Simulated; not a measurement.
# SiC/Be2C/TaN: a contact from a semiconductor to a metal, part 4 of 6

Is SiC/Be2C/TaN a contact for electrons or for holes? The semiconductor is SiC zinc blende(111), undoped, with its far face capped by hydrogen, and the metal is TaN rock salt(111), with Be2C fluorite(111) between them (whole trilayers). After relaxation the nearest pair at the metal is Ta–Be at 2.67 Å, at a slant. The common net has a side of 3.097 Å, which strains the semiconductor by +0.0 %, the layer between by +1.1 % and the metal by -0.9 %, against typed lattice constants near PBE's. The first steps treat the bulk crystals alone.

PBE DFT, plane waves, PAW files (the session's first sound run).

So far. Step 4 (Relaxing the interfaces): The largest force component on a free atom ends at 0.0098 eV/Å. At one or more of this run's solves the program warned of density in the dipole ramp over its bound, where dipole, forces and levels can be off.

## (5) T(E) from the semiconductor into the metal, atomic planes in the barrier 6, gap between the electrodes 7.97 Å

This step: PBE DFT, plane waves, PAW files; ballistic transmission by layer matching between semi-infinite leads.

System of this step: SiC/Be2C/TaN. The cell holds 35 atoms: 9 C, 7 Si, 4 Be, 7 Ta, 7 N and 1 H. Its edges and angles: a = 3.097 Å, b = 3.097 Å, c = 55.551 Å, α = 90.0°, β = 90.0°, γ = 120.0°. Regions: left electrode, 14 atoms (7 C and 7 Si); barrier, 6 atoms (4 Be and 2 C); right electrode, 14 atoms (7 Ta and 7 N). Vacuum lies along c.

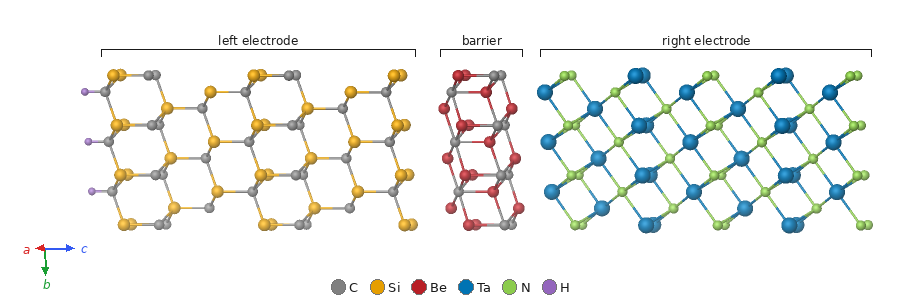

The cell of this step (carbon grey, silicon orange, beryllium red, tantalum blue, nitrogen green, hydrogen purple). Bonds to atoms that aren't drawn are left out. 1×3×1 cells are drawn. Some periodic images of atoms are drawn too.

The semiconductor is one lead and the metal the other. The lead's open channels mark its band edges against the Fermi level.

input.yaml reads:

```yaml
crystal:
  lattice:
    - [3.097, 0.0, 0.0]
    - [-1.5485, 2.6820806755, 0.0]
    - [0.0, 0.0, 55.550612642]
  atoms:
    - { symbol: C, position: [0.66666667, 0.33333333, 0.1458129733] }
    - { symbol: Si, position: [0.0, 0.0, 0.1571919538] }
    - { symbol: C, position: [0.0, 0.0, 0.1913331271] }
    - { symbol: Si, position: [0.33333333, 0.66666667, 0.2027121076] }
    - { symbol: C, position: [0.33333333, 0.66666667, 0.2368532809] }
    - { symbol: Si, position: [0.66666667, 0.33333333, 0.2482322614] }
    - { symbol: C, position: [0.66666667, 0.33333333, 0.2823734347] }
    - { symbol: Si, position: [0.0, 0.0, 0.2937524152] }
    - { symbol: C, position: [0.0, 0.0, 0.3278935885] }
    - { symbol: Si, position: [0.33333333, 0.66666667, 0.339272569] }
    - { symbol: C, position: [0.33333333, 0.66666667, 0.3734137423] }
    - { symbol: Si, position: [0.66666667, 0.33333333, 0.3847927228] }
    - { symbol: C, position: [0.66666667, 0.33333333, 0.4190618813] }
    - { symbol: Si, position: [0.0, 0.0, 0.4301084176] }
    - { symbol: Be, position: [0.33333333, 0.66666667, 0.4720255359] }
    - { symbol: C, position: [0.66666667, 0.33333333, 0.4828140091] }
    - { symbol: Be, position: [0.0, 0.0, 0.4925792711] }
    - { symbol: Be, position: [0.66666667, 0.33333333, 0.5163282229] }
    - { symbol: C, position: [0.0, 0.0, 0.527434525] }
    - { symbol: Be, position: [0.33333333, 0.66666667, 0.5378799954] }
    - { symbol: Ta, position: [0.66666667, 0.33333333, 0.5734997125] }
    - { symbol: "N", position: [0.0, 0.0, 0.596056061] }
    - { symbol: Ta, position: [0.33333333, 0.66666667, 0.6187629246] }
    - { symbol: "N", position: [0.66666667, 0.33333333, 0.6419652758] }
    - { symbol: Ta, position: [0.0, 0.0, 0.6651676271] }
    - { symbol: "N", position: [0.33333333, 0.66666667, 0.6883699784] }
    - { symbol: Ta, position: [0.66666667, 0.33333333, 0.7115723296] }
    - { symbol: "N", position: [0.0, 0.0, 0.7347746809] }
    - { symbol: Ta, position: [0.33333333, 0.66666667, 0.7579770322] }
    - { symbol: "N", position: [0.66666667, 0.33333333, 0.7811793834] }
    - { symbol: Ta, position: [0.0, 0.0, 0.8043817347] }
    - { symbol: "N", position: [0.33333333, 0.66666667, 0.8275840859] }
    - { symbol: Ta, position: [0.66666667, 0.33333333, 0.8507864372] }
    - { symbol: "N", position: [0.0, 0.0, 0.8739887885] }
    - { symbol: H, position: [0.66666667, 0.33333333, 0.1260112115] }
kpoints:
  mp_grid: { grid: [12, 12, 1] }
scf:
  occupations: { method: fermi_dirac, width: 0.1 }
  max_iter: 150
hamiltonian:
  xc: pbe
efield:
  axis: 3
  dipole_correction: true
output:
  transmission:
    kmesh: [18, 18]
    e_range: [-2.5, 2.5]
    de: 0.05
    leads: [[5, 7], [27, 29]]
  dos: { projected: true, e_range: [-6, 5], de: 0.05 }
  write_potential: true
  write_density: true
  volumetric_format: npy
  elf: true
```

Launch:

```console
$ dft run input.yaml --threads 4 --pin off --max-ram 16384MiB --backend cpu --events-out ev --progress --plain --runs-dir out
```

Numbers of over 12 decimals in the logs are rounded to 6 here.

Log:

```text
[...]
Crystal: 35 atoms, lattice volume = 461.426 Å³
Basis set: ecut = 420 eV, 8957 PW (Γ)
Bands: 135, of which v1, the nominal top of the filled ones, is band 100 counted from 1 (99 counted from 0)
Symmetry: 6 space group operations
[...]
k-points: 19 of 144 (time reversal used)
[...]
SCF iter   1: F=—  HF=-79321.536308 eV  |F-HF|=—  |Δ(HF+E_count)|=         —  Δρ=7.99e-3  dr2=1.48e1  ethr=1.77e-3  p=-0.200 e·Å  D=-7.85e-2 V/Å  ΔV_dip=4.36 eV  dr2_dipole=1.87e0  V_vac-E_F(+/−)=6.63/2.25 eV  ⟨swp⟩=9.4  Hψ=14545  notcnv=0  defer=71
[...]
SCF iter  19: F=-79321.329290 eV  HF=-79321.329290 eV  |F-HF|=7.08e-8  |Δ(HF+E_count)|=   2.78e-8  Δρ=1.87e-6  dr2=5.91e-8  ethr=5.03e-11  p=-0.191 e·Å  D=-7.50e-2 V/Å  ΔV_dip=4.17 eV  dr2_dipole=2.70e-8  V_vac-E_F(+/−)=7.39/3.22 eV  ⟨swp⟩=19.2  Hψ=10126  notcnv=0
[...]
SCF 1 converged in 19 iterations: F = -79321.329290 eV  dr2 = 5.91e-8
[...]
transmission: 180 of 1776 steps passed
transmission: 356 of 1776 steps passed
[...]
transmission: 1776 of 1776 steps passed
WARN: The output density's exchange-correlation potential varies sharply where the density is thin. Do not read a vacuum level from v_tot or v_xc, or from such a field of the output density. On a cell that repeats whose density bears no net charge and no dipole along the vacuum's axis use v_es (v_loc + v_h of the components); under efield.dipole_correction with no amplitude use v_es + v_field, which holds any externa [...]
SCF converged after 19 iterations
Free energy (F): -79321.329290 eV
[...]
Internal energy: -79321.087699 eV  (E = F + TS)
E sigma→0 (E₀):  -79321.208495 eV
Entropy (-TS):   -0.241591 eV (-6.903 meV/atom)
Fermi energy:    9.695763 eV
Dipole field:    D = -0.075128 V/Å  (p = -0.191577 e·Å, saw-weighted, corrected)
Work function:   Φ+ = 7.3913 eV   Φ− = 3.2178 eV
[...]
--- Band table (eV; the first three rows and the last of 19) ---
  k-point 0: bands = [... 96 lower, 8.7618, 9.0138, 9.0138, 9.1902, 9.1902, 9.2153, 9.6087, 9.7717, ... 31 higher]
  k-point 1: bands = [... 96 lower, 8.6887, 8.8511, 8.9595, 9.0328, 9.2806, 9.4331, 9.5983, 9.8344, ... 31 higher]
  k-point 2: bands = [... 96 lower, 8.6736, 8.7848, 9.1016, 9.3236, 9.4935, 9.7112, 9.9134, 10.1312, ... 31 higher]
  k-point 18: bands = [... 96 lower, 9.3061, 9.4768, 9.6549, 9.6984, 10.1424, 10.2172, 10.3125, 10.7153, ... 31 higher]
--- Transmission ---
  basis      : 73 plane waves across, 48 finite elements along
  points     : 37, standing for a mesh of 18 x 18
  energies   : 101 from -2.500000 to 2.500000 eV about the Fermi level, 0.050000 eV apart; the leads are filled to 0.000000 eV, and channels, transmission and decay are at 0.000000 eV
  crystal 0  : C1Si1, at the sites [5, 7], period 2.5287 Å, over 16.44 Å; its Hamiltonian steps by up to 10.9 meV
    offset         : up to 0.0000 Å between an atom of the period and one for which it stands
    channels       : 0.000000e0 a spin
    conductance    : none, the energies end too early or step too widely for 300 K: set another output.transmission.e_range or a lower de, or, where they end at an eighth of basis.ecutwfc, a higher one
    slowest decay  : 0.1602 /Å at (0.5000, 0.0000)
  crystal 1  : Ta1N1, at the sites [27, 29], period 2.5778 Å, over 15.47 Å; its Hamiltonian steps by up to 25.8 meV: too much for a lead, lay more layers or, if its atoms are ordered, name the step of that order
[...]
channels       : 1.777778e0 a spin
[...]
slowest decay  : 0.0315 /Å at (0.3333, 0.3333)
  junction   : crystal 0 to crystal 1, 16.95 to 39.40 Å
    transmission   : 0.000000e0 a spin
[...]
```

It took 2.5 min on 4 threads of Arm Neoverse V2, shared host; peak memory 2.4 GiB.

This run has no spin polarisation although its electron count is odd.

This step gave:

```
free energy                                         : -79321.3293 eV
Fermi energy                                        : 9.696 eV
level to which the leads are filled                 : 0 eV from the Fermi level
transmission at the Fermi level (a spin, zone mean) : 0
channels of the lower lead                          : 0
channels of the upper lead                          : 1.778
potential step in the lower lead                    : 10.9 meV
potential step in the upper lead                    : 25.8 meV
```

One spin. Table of transmission, zone mean by energy, zero at the Fermi level:

| energy (eV) | transmission, zone mean |
| --- | --- |
| -2.5000 | 0.266 |
| -2.2500 | 0.139 |
| -2.2000 | 0.157 |
| -2.0000 | 0.130 |
| -1.8500 | 0.135 |
| -1.7500 | 0.100 |
| -1.5000 | 0.0854 |
| -1.2500 | 0.0162 |
| -1.0000 | 5.3e-5 |
| -0.7500 | 0 |
| -0.5000 | 0 |
| -0.2500 | 0 |
| 0.0000 | 0 |
| 0.2500 | 0 |
| 0.5000 | 1.3e-4 |
| 0.7500 | 0.00180 |
| 1.0000 | 0.00684 |
| 1.1500 | 0.0653 |
| 1.2500 | 0.0404 |
| 1.5000 | 0.0403 |
| 1.7500 | 0.0461 |
| 2.0000 | 0.0667 |
| 2.2500 | 0.116 |
| 2.3500 | 0.129 |
| 2.5000 | 0.117 |

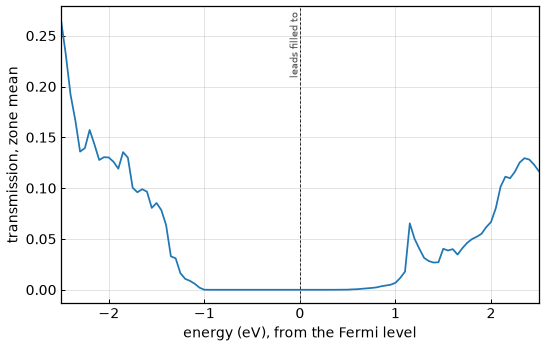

Transmission, zone mean, plotted against energy.

One spin. Table of open channels, zone mean by energy, zero at the Fermi level:

| energy (eV) | lower lead | upper lead |
| --- | --- | --- |
| -2.5000 | 1.52 | 0.843 |
| -2.2500 | 1.35 | 0.920 |
| -2.0000 | 0.972 | 1.07 |
| -1.7500 | 0.676 | 1.11 |
| -1.5000 | 0.435 | 1.30 |
| -1.2500 | 0.287 | 1.37 |
| -1.0000 | 0.00926 | 1.52 |
| -0.7500 | 0 | 1.59 |
| -0.5000 | 0 | 1.76 |
| -0.2500 | 0 | 1.78 |
| 0.0000 | 0 | 1.78 |
| 0.2500 | 0 | 1.82 |
| 0.5000 | 0.00926 | 1.84 |
| 0.7500 | 0.0648 | 2.17 |
| 1.0000 | 0.139 | 2.19 |
| 1.2500 | 0.176 | 2.56 |
| 1.5000 | 0.306 | 2.68 |
| 1.7500 | 0.343 | 2.93 |
| 2.0000 | 0.435 | 2.49 |
| 2.2500 | 0.528 | 2.54 |
| 2.5000 | 0.602 | 2.35 |

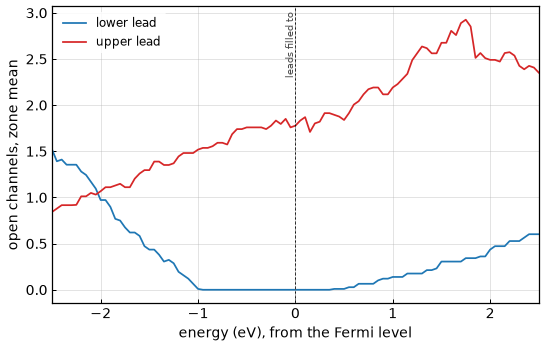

Open channels, zone mean, plotted against energy.

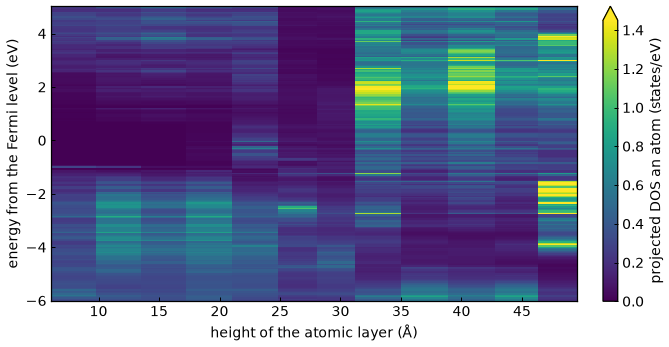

Projected DOS an atom over height of the atomic layer and energy from the Fermi level. Layers: H C Si C Si C Si C Si C Si C Si C Si Be C Be Be C Be Ta N Ta N Ta N Ta N Ta N Ta N Ta N; projections on atoms miss part of the total, and the computed bands can run out at the top of the range; a column is the mean of 3 neighbouring layers, the last of those left over.

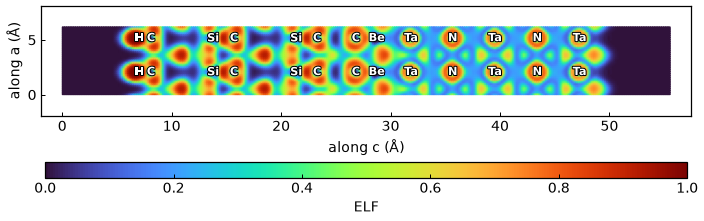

ELF in the ca plane at fractional y = 0.333, with atoms of C and Si and Be and Ta and N and H within 0.2 Å of it. It is the smooth field of the valence electrons, not physical close to the nuclei.

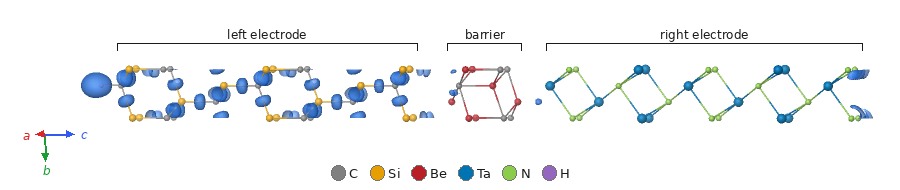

Surface of ELF = 0.85. Bonds to atoms that aren't drawn are left out. H lies hidden behind other atoms in this view.

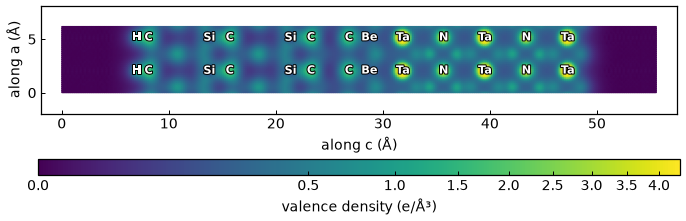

Valence density in the ca plane at fractional y = 0.333, with atoms of C and Si and Be and Ta and N and H within 0.2 Å of it. It is the smooth field of the valence electrons, not physical close to the nuclei. The colour scale is stretched toward low values.

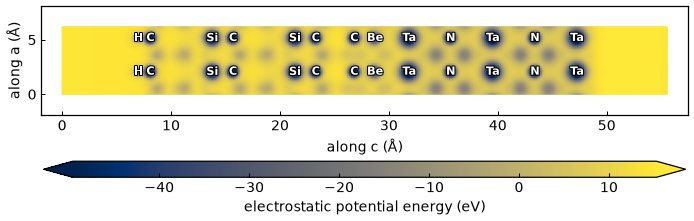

Electrostatic potential energy in the ca plane at fractional y = 0.333, with atoms of C and Si and Be and Ta and N and H within 0.2 Å of it. With pseudopotentials it is smooth inside the atoms' cores, unlike the true potential.

The semiconductor's channels close between -1.00 and +0.40 eV. In the worse lead the potential repeats within 25.8 meV, which the program flags as too much for a lead, so the metal lead, which has this step, is on the short side. At one or more of this run's solves the program warned of density in the dipole ramp over its bound, where dipole, forces and levels can be off.

[end of part 4 of 6]

[Logs are printed without paths, hosts, clocks, repeated set-up lines and the standing remarks that a program may print on its own settings, such as how far it seeks lower states.]

[Hosts, paths, dates, database ids (printed as entryN), source tags and the programs' standing remarks are cut or masked in the printed files.]
